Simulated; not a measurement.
**B2SiH6: molecular dynamics (part 1 of 3)**

System: B2SiH6.
Method: RKS B3LYP-D4/cc-pVDZ.

It belongs to a series of runs on one base structure; here: dynamics from the last frame of an earlier run. Figures and captions count atoms from 1; the log counts them from 0 in places.

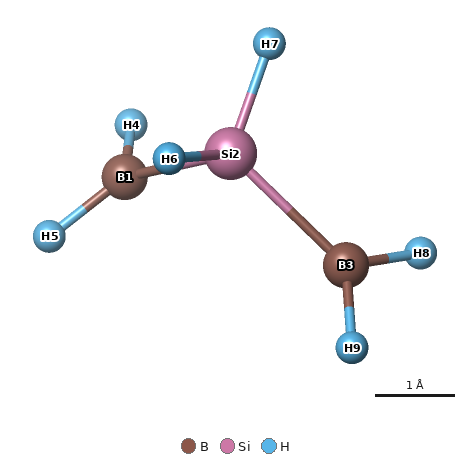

The input geometry (ball-and-stick view, seen at an oblique angle; atoms are numbered from 1 in the order of the input).

The input:
```yaml
crystal:
  periodic: [false, false, false]
  atoms:
    - { symbol: B, position_ang: [-0.989706, 0.573397, -1.279182] }
    - { symbol: Si, position_ang: [0.630636, 0.45504, -0.054515] }
    - { symbol: B, position_ang: [0.412549, -1.022719, 1.348211] }
    - { symbol: H, position_ang: [-0.942271, 0.057262, -2.395277] }
    - { symbol: H, position_ang: [-1.986597, 1.233141, -0.980858] }
    - { symbol: H, position_ang: [0.739914, 1.80147, 0.607331] }
    - { symbol: H, position_ang: [1.807608, 0.276506, -0.964269] }
    - { symbol: H, position_ang: [0.682854, -2.190088, 1.011832] }
    - { symbol: H, position_ang: [0.026756, -0.910006, 2.548259] }
basis:
  gaussian: { orbitals: cc-pVDZ }
hamiltonian:
  xc: b3lyp
  dispersion: d4
md:
  timestep: 0.5
  n_steps: 150
  ensemble: nvt_langevin
  temperature: 300.0
  initial_velocities: maxwell_boltzmann
  seed: 34348
  friction: 0.01
  masses: [{ species: H, mass: 2.014 }]
scf:
  lower_state_search: "off"
```

Machine: 1 thread of Arm Neoverse V1, 24 GiB of memory available, shared host.

Launched with:
```bash
dft run input.yaml --threads 1 --pin off --max-ram 2048MiB --backend cpu --events-out ev --progress --plain --runs-dir out
```

The program's output:
```
Engine: dft, aarch64-unknown-linux-gnu
Functional definition: B3LYP
  parameter a0 = 0.2
  parameter ax = 0.72
  parameter ac = 0.81
  exchange = (1 - a0 - ax)*slater_x + ax*b88_x + a0*exact_x
  correlation = (1 - ac)*vwn_rpa_c + ac*lyp_c
these checks for a lower state are left out or cut short: stability, starts, cluster_reference, orbital_swaps, neighbouring_geometries, increment
822 factors; integrals over basis functions are off by at most 3.5e-4 eV
mean field evaluation 1: about -9325.2377 eV, gradient 1.5e1 eV
mean field evaluation 2: about -9325.9190 eV, gradient 9.6e0 eV
mean field evaluation 4: about -9326.2832 eV, gradient 4.6e-1 eV
mean field evaluation 8: about -9326.2827 eV, gradient 3.2e-3 eV
mean field -9326.28272430 eV, -342.7345685364 hartree, gradient 4.6e-6 eV, S^2 0.000000; 0 other end points of the search recorded, 0 dependent functions left out
the calculation of the forces begins
reference -9326.28300612 eV, -342.7345788932 hartree; 15, 15 occupied and 61, 61 virtual orbitals, 822 factors
md step     0: t =     0.00 fs  T =   266.7 K  F+E_penalty+E_count = -9326.50307099 eV  E_kin = 0.310224 eV  (12 SCF iters)
these checks for a lower state are left out or cut short: stability, starts, cluster_reference, orbital_swaps, neighbouring_geometries, increment
822 factors; integrals over basis functions are off by at most 3.5e-4 eV
mean field evaluation 16: about -9326.2833 eV, gradient 3.6e-1 eV
mean field -9326.28411476 eV, -342.7346196351 hartree, gradient 1.6e-6 eV, S^2 0.000000; 0 other end points of the search recorded, 0 dependent functions left out
the calculation of the forces begins
reference -9326.28439649 eV, -342.7346299882 hartree; 15, 15 occupied and 61, 61 virtual orbitals, 822 factors
md step     1: t =     0.50 fs  T =   255.4 K  F+E_penalty+E_count = -9326.50427573 eV  E_kin = 0.297152 eV  (13 SCF iters, 3 dispersion substeps)
[... from here on the SCF iterations and repeated set-up lines of each step are left out, up to the last step ...]
md step     2: t =     1.00 fs  T =   243.3 K  F+E_penalty+E_count = -9326.50574575 eV  E_kin = 0.283021 eV  (13 SCF iters, 3 dispersion substeps)
md step     3: t =     1.50 fs  T =   228.6 K  F+E_penalty+E_count = -9326.50667324 eV  E_kin = 0.265902 eV  (13 SCF iters, 3 dispersion substeps)
md step     4: t =     2.00 fs  T =   233.7 K  F+E_penalty+E_count = -9326.50655457 eV  E_kin = 0.271865 eV  (14 SCF iters, 3 dispersion substeps)
md step     5: t =     2.50 fs  T =   235.9 K  F+E_penalty+E_count = -9326.50575760 eV  E_kin = 0.274459 eV  (15 SCF iters, 3 dispersion substeps)
md step     6: t =     3.00 fs  T =   223.1 K  F+E_penalty+E_count = -9326.50355124 eV  E_kin = 0.259528 eV  (14 SCF iters, 3 dispersion substeps)
md step     7: t =     3.50 fs  T =   217.3 K  F+E_penalty+E_count = -9326.49864488 eV  E_kin = 0.252751 eV  (15 SCF iters, 3 dispersion substeps)
md step     8: t =     4.00 fs  T =   197.6 K  F+E_penalty+E_count = -9326.49182712 eV  E_kin = 0.229861 eV  (15 SCF iters, 3 dispersion substeps)
md step     9: t =     4.50 fs  T =   183.7 K  F+E_penalty+E_count = -9326.48444958 eV  E_kin = 0.213657 eV  (13 SCF iters, 3 dispersion substeps)
md step    10: t =     5.00 fs  T =   180.5 K  F+E_penalty+E_count = -9326.47745141 eV  E_kin = 0.209982 eV  (14 SCF iters, 3 dispersion substeps)
md step    11: t =     5.50 fs  T =   176.9 K  F+E_penalty+E_count = -9326.47076121 eV  E_kin = 0.205779 eV  (14 SCF iters, 3 dispersion substeps)
md step    12: t =     6.00 fs  T =   166.0 K  F+E_penalty+E_count = -9326.46284383 eV  E_kin = 0.193122 eV  (14 SCF iters, 3 dispersion substeps)
md step    13: t =     6.50 fs  T =   178.5 K  F+E_penalty+E_count = -9326.45350621 eV  E_kin = 0.207670 eV  (14 SCF iters, 3 dispersion substeps)
md step    14: t =     7.00 fs  T =   173.8 K  F+E_penalty+E_count = -9326.44450223 eV  E_kin = 0.202245 eV  (14 SCF iters, 3 dispersion substeps)
md step    15: t =     7.50 fs  T =   161.6 K  F+E_penalty+E_count = -9326.43744976 eV  E_kin = 0.188044 eV  (12 SCF iters, 3 dispersion substeps)
md step    16: t =     8.00 fs  T =   150.0 K  F+E_penalty+E_count = -9326.43214287 eV  E_kin = 0.174460 eV  (13 SCF iters, 3 dispersion substeps)
md step    17: t =     8.50 fs  T =   148.1 K  F+E_penalty+E_count = -9326.42806023 eV  E_kin = 0.172309 eV  (13 SCF iters, 3 dispersion substeps)
md step    18: t =     9.00 fs  T =   142.9 K  F+E_penalty+E_count = -9326.42519202 eV  E_kin = 0.166219 eV  (14 SCF iters, 3 dispersion substeps)
md step    19: t =     9.50 fs  T =   154.5 K  F+E_penalty+E_count = -9326.42314469 eV  E_kin = 0.179716 eV  (14 SCF iters, 3 dispersion substeps)
md step    20: t =    10.00 fs  T =   153.7 K  F+E_penalty+E_count = -9326.42342395 eV  E_kin = 0.178786 eV  (14 SCF iters, 3 dispersion substeps)
md step    21: t =    10.50 fs  T =   151.1 K  F+E_penalty+E_count = -9326.42586381 eV  E_kin = 0.175739 eV  (14 SCF iters, 3 dispersion substeps)
md step    22: t =    11.00 fs  T =   155.4 K  F+E_penalty+E_count = -9326.42857843 eV  E_kin = 0.180781 eV  (14 SCF iters, 3 dispersion substeps)
md step    23: t =    11.50 fs  T =   150.5 K  F+E_penalty+E_count = -9326.43162899 eV  E_kin = 0.175093 eV  (14 SCF iters, 3 dispersion substeps)
md step    24: t =    12.00 fs  T =   164.1 K  F+E_penalty+E_count = -9326.43509525 eV  E_kin = 0.190929 eV  (14 SCF iters, 3 dispersion substeps)
md step    25: t =    12.50 fs  T =   168.7 K  F+E_penalty+E_count = -9326.43804735 eV  E_kin = 0.196251 eV  (14 SCF iters, 3 dispersion substeps)
md step    26: t =    13.00 fs  T =   190.7 K  F+E_penalty+E_count = -9326.43896711 eV  E_kin = 0.221809 eV  (14 SCF iters, 3 dispersion substeps)
md step    27: t =    13.50 fs  T =   197.2 K  F+E_penalty+E_count = -9326.43775649 eV  E_kin = 0.229381 eV  (14 SCF iters, 3 dispersion substeps)
md step    28: t =    14.00 fs  T =   209.0 K  F+E_penalty+E_count = -9326.43536049 eV  E_kin = 0.243121 eV  (14 SCF iters, 3 dispersion substeps)
md step    29: t =    14.50 fs  T =   197.1 K  F+E_penalty+E_count = -9326.43101128 eV  E_kin = 0.229295 eV  (14 SCF iters, 3 dispersion substeps)
md step    30: t =    15.00 fs  T =   197.1 K  F+E_penalty+E_count = -9326.42473446 eV  E_kin = 0.229322 eV  (14 SCF iters, 3 dispersion substeps)
md step    31: t =    15.50 fs  T =   174.8 K  F+E_penalty+E_count = -9326.41772604 eV  E_kin = 0.203299 eV  (13 SCF iters, 3 dispersion substeps)
md step    32: t =    16.00 fs  T =   176.5 K  F+E_penalty+E_count = -9326.41163559 eV  E_kin = 0.205315 eV  (14 SCF iters, 3 dispersion substeps)
md step    33: t =    16.50 fs  T =   170.3 K  F+E_penalty+E_count = -9326.40739444 eV  E_kin = 0.198123 eV  (14 SCF iters, 3 dispersion substeps)
md step    34: t =    17.00 fs  T =   170.2 K  F+E_penalty+E_count = -9326.40563664 eV  E_kin = 0.197982 eV  (14 SCF iters, 3 dispersion substeps)
md step    35: t =    17.50 fs  T =   184.0 K  F+E_penalty+E_count = -9326.40565187 eV  E_kin = 0.214052 eV  (13 SCF iters, 3 dispersion substeps)
md step    36: t =    18.00 fs  T =   188.4 K  F+E_penalty+E_count = -9326.40737716 eV  E_kin = 0.219159 eV  (13 SCF iters, 3 dispersion substeps)
md step    37: t =    18.50 fs  T =   190.8 K  F+E_penalty+E_count = -9326.41139430 eV  E_kin = 0.221984 eV  (13 SCF iters, 3 dispersion substeps)
md step    38: t =    19.00 fs  T =   200.1 K  F+E_penalty+E_count = -9326.41728000 eV  E_kin = 0.232826 eV  (13 SCF iters, 3 dispersion substeps)
md step    39: t =    19.50 fs  T =   215.9 K  F+E_penalty+E_count = -9326.42461256 eV  E_kin = 0.251200 eV  (14 SCF iters, 3 dispersion substeps)
md step    40: t =    20.00 fs  T =   221.1 K  F+E_penalty+E_count = -9326.43229262 eV  E_kin = 0.257182 eV  (14 SCF iters, 3 dispersion substeps)
md step    41: t =    20.50 fs  T =   241.5 K  F+E_penalty+E_count = -9326.44064621 eV  E_kin = 0.280930 eV  (14 SCF iters, 3 dispersion substeps)
md step    42: t =    21.00 fs  T =   239.5 K  F+E_penalty+E_count = -9326.44912690 eV  E_kin = 0.278610 eV  (14 SCF iters, 3 dispersion substeps)
md step    43: t =    21.50 fs  T =   249.8 K  F+E_penalty+E_count = -9326.45584013 eV  E_kin = 0.290596 eV  (14 SCF iters, 3 dispersion substeps)
md step    44: t =    22.00 fs  T =   274.0 K  F+E_penalty+E_count = -9326.46066835 eV  E_kin = 0.318716 eV  (16 SCF iters, 3 dispersion substeps)
md step    45: t =    22.50 fs  T =   280.2 K  F+E_penalty+E_count = -9326.46316817 eV  E_kin = 0.326006 eV  (16 SCF iters, 3 dispersion substeps)
md step    46: t =    23.00 fs  T =   275.6 K  F+E_penalty+E_count = -9326.46226011 eV  E_kin = 0.320571 eV  (16 SCF iters, 3 dispersion substeps)
md step    47: t =    23.50 fs  T =   274.1 K  F+E_penalty+E_count = -9326.45789963 eV  E_kin = 0.318879 eV  (16 SCF iters, 3 dispersion substeps)
md step    48: t =    24.00 fs  T =   285.5 K  F+E_penalty+E_count = -9326.44952589 eV  E_kin = 0.332114 eV  (16 SCF iters, 3 dispersion substeps)
md step    49: t =    24.50 fs  T =   273.1 K  F+E_penalty+E_count = -9326.43820007 eV  E_kin = 0.317667 eV  (18 SCF iters, 3 dispersion substeps)
md step    50: t =    25.00 fs  T =   255.2 K  F+E_penalty+E_count = -9326.42802827 eV  E_kin = 0.296887 eV  (14 SCF iters, 3 dispersion substeps)
md step    51: t =    25.50 fs  T =   234.7 K  F+E_penalty+E_count = -9326.41997383 eV  E_kin = 0.273093 eV  (14 SCF iters, 3 dispersion substeps)
md step    52: t =    26.00 fs  T =   229.7 K  F+E_penalty+E_count = -9326.41371116 eV  E_kin = 0.267185 eV  (14 SCF iters, 3 dispersion substeps)
md step    53: t =    26.50 fs  T =   239.1 K  F+E_penalty+E_count = -9326.41102158 eV  E_kin = 0.278168 eV  (14 SCF iters, 3 dispersion substeps)
md step    54: t =    27.00 fs  T =   257.1 K  F+E_penalty+E_count = -9326.41217608 eV  E_kin = 0.299127 eV  (14 SCF iters, 3 dispersion substeps)
md step    55: t =    27.50 fs  T =   268.5 K  F+E_penalty+E_count = -9326.41528285 eV  E_kin = 0.312300 eV  (14 SCF iters, 3 dispersion substeps)
md step    56: t =    28.00 fs  T =   261.1 K  F+E_penalty+E_count = -9326.41936340 eV  E_kin = 0.303700 eV  (13 SCF iters, 3 dispersion substeps)
md step    57: t =    28.50 fs  T =   253.4 K  F+E_penalty+E_count = -9326.42426139 eV  E_kin = 0.294796 eV  (13 SCF iters, 3 dispersion substeps)
md step    58: t =    29.00 fs  T =   267.4 K  F+E_penalty+E_count = -9326.42841724 eV  E_kin = 0.311125 eV  (13 SCF iters, 3 dispersion substeps)
md step    59: t =    29.50 fs  T =   266.0 K  F+E_penalty+E_count = -9326.42989519 eV  E_kin = 0.309423 eV  (13 SCF iters, 3 dispersion substeps)
md step    60: t =    30.00 fs  T =   263.2 K  F+E_penalty+E_count = -9326.42901330 eV  E_kin = 0.306207 eV  (13 SCF iters, 3 dispersion substeps)
md step    61: t =    30.50 fs  T =   265.8 K  F+E_penalty+E_count = -9326.42626542 eV  E_kin = 0.309259 eV  (13 SCF iters, 3 dispersion substeps)
md step    62: t =    31.00 fs  T =   263.6 K  F+E_penalty+E_count = -9326.42236288 eV  E_kin = 0.306646 eV  (13 SCF iters, 3 dispersion substeps)
md step    63: t =    31.50 fs  T =   248.2 K  F+E_penalty+E_count = -9326.41768331 eV  E_kin = 0.288722 eV  (13 SCF iters, 3 dispersion substeps)
md step    64: t =    32.00 fs  T =   253.4 K  F+E_penalty+E_count = -9326.41186253 eV  E_kin = 0.294836 eV  (13 SCF iters, 3 dispersion substeps)
md step    65: t =    32.50 fs  T =   238.5 K  F+E_penalty+E_count = -9326.40502683 eV  E_kin = 0.277448 eV  (13 SCF iters, 3 dispersion substeps)
md step    66: t =    33.00 fs  T =   232.2 K  F+E_penalty+E_count = -9326.39818519 eV  E_kin = 0.270085 eV  (13 SCF iters, 3 dispersion substeps)
md step    67: t =    33.50 fs  T =   240.2 K  F+E_penalty+E_count = -9326.39199492 eV  E_kin = 0.279455 eV  (13 SCF iters, 3 dispersion substeps)
md step    68: t =    34.00 fs  T =   231.5 K  F+E_penalty+E_count = -9326.38584554 eV  E_kin = 0.269304 eV  (13 SCF iters, 3 dispersion substeps)
md step    69: t =    34.50 fs  T =   221.3 K  F+E_penalty+E_count = -9326.37984391 eV  E_kin = 0.257456 eV  (13 SCF iters, 3 dispersion substeps)
md step    70: t =    35.00 fs  T =   201.2 K  F+E_penalty+E_count = -9326.37534173 eV  E_kin = 0.234030 eV  (13 SCF iters, 3 dispersion substeps)
md step    71: t =    35.50 fs  T =   190.9 K  F+E_penalty+E_count = -9326.37297773 eV  E_kin = 0.222036 eV  (13 SCF iters, 3 dispersion substeps)
md step    72: t =    36.00 fs  T =   197.6 K  F+E_penalty+E_count = -9326.37303888 eV  E_kin = 0.229881 eV  (12 SCF iters, 3 dispersion substeps)
md step    73: t =    36.50 fs  T =   196.5 K  F+E_penalty+E_count = -9326.37612365 eV  E_kin = 0.228556 eV  (12 SCF iters, 3 dispersion substeps)
md step    74: t =    37.00 fs  T =   208.8 K  F+E_penalty+E_count = -9326.38305024 eV  E_kin = 0.242889 eV  (13 SCF iters, 3 dispersion substeps)
md step    75: t =    37.50 fs  T =   233.0 K  F+E_penalty+E_count = -9326.39282330 eV  E_kin = 0.271033 eV  (13 SCF iters, 3 dispersion substeps)
md step    76: t =    38.00 fs  T =   241.5 K  F+E_penalty+E_count = -9326.40432647 eV  E_kin = 0.280898 eV  (13 SCF iters, 3 dispersion substeps)
md step    77: t =    38.50 fs  T =   265.1 K  F+E_penalty+E_count = -9326.41742233 eV  E_kin = 0.308400 eV  (13 SCF iters, 3 dispersion substeps)
md step    78: t =    39.00 fs  T =   282.3 K  F+E_penalty+E_count = -9326.43057546 eV  E_kin = 0.328458 eV  (14 SCF iters, 3 dispersion substeps)
md step    79: t =    39.50 fs  T =   289.0 K  F+E_penalty+E_count = -9326.44140399 eV  E_kin = 0.336189 eV  (16 SCF iters, 3 dispersion substeps)
md step    80: t =    40.00 fs  T =   312.0 K  F+E_penalty+E_count = -9326.44854441 eV  E_kin = 0.363000 eV  (14 SCF iters, 3 dispersion substeps)
md step    81: t =    40.50 fs  T =   312.2 K  F+E_penalty+E_count = -9326.45106525 eV  E_kin = 0.363252 eV  (14 SCF iters, 3 dispersion substeps)
md step    82: t =    41.00 fs  T =   304.6 K  F+E_penalty+E_count = -9326.44954086 eV  E_kin = 0.354394 eV  (16 SCF iters, 3 dispersion substeps)
md step    83: t =    41.50 fs  T =   309.4 K  F+E_penalty+E_count = -9326.44507085 eV  E_kin = 0.359932 eV  (15 SCF iters, 3 dispersion substeps)
md step    84: t =    42.00 fs  T =   287.6 K  F+E_penalty+E_count = -9326.43900176 eV  E_kin = 0.334611 eV  (14 SCF iters, 3 dispersion substeps)
md step    85: t =    42.50 fs  T =   275.7 K  F+E_penalty+E_count = -9326.43279016 eV  E_kin = 0.320719 eV  (14 SCF iters, 3 dispersion substeps)
md step    86: t =    43.00 fs  T =   282.4 K  F+E_penalty+E_count = -9326.42740306 eV  E_kin = 0.328472 eV  (14 SCF iters, 3 dispersion substeps)
md step    87: t =    43.50 fs  T =   274.8 K  F+E_penalty+E_count = -9326.42442748 eV  E_kin = 0.319684 eV  (14 SCF iters, 3 dispersion substeps)
md step    88: t =    44.00 fs  T =   285.6 K  F+E_penalty+E_count = -9326.42535809 eV  E_kin = 0.332254 eV  (14 SCF iters, 3 dispersion substeps)
md step    89: t =    44.50 fs  T =   285.2 K  F+E_penalty+E_count = -9326.43012669 eV  E_kin = 0.331777 eV  (13 SCF iters, 3 dispersion substeps)
md step    90: t =    45.00 fs  T =   288.8 K  F+E_penalty+E_count = -9326.43722396 eV  E_kin = 0.335996 eV  (13 SCF iters, 3 dispersion substeps)
md step    91: t =    45.50 fs  T =   312.5 K  F+E_penalty+E_count = -9326.44592158 eV  E_kin = 0.363567 eV  (13 SCF iters, 3 dispersion substeps)
```

Time and hardware: the B3LYP-D4/cc-pVDZ dynamics run behind this (9 atoms in its input) took 4.3 min of wall time on one thread of Arm Neoverse V1. The machine was shared with other jobs. The program was a development build.
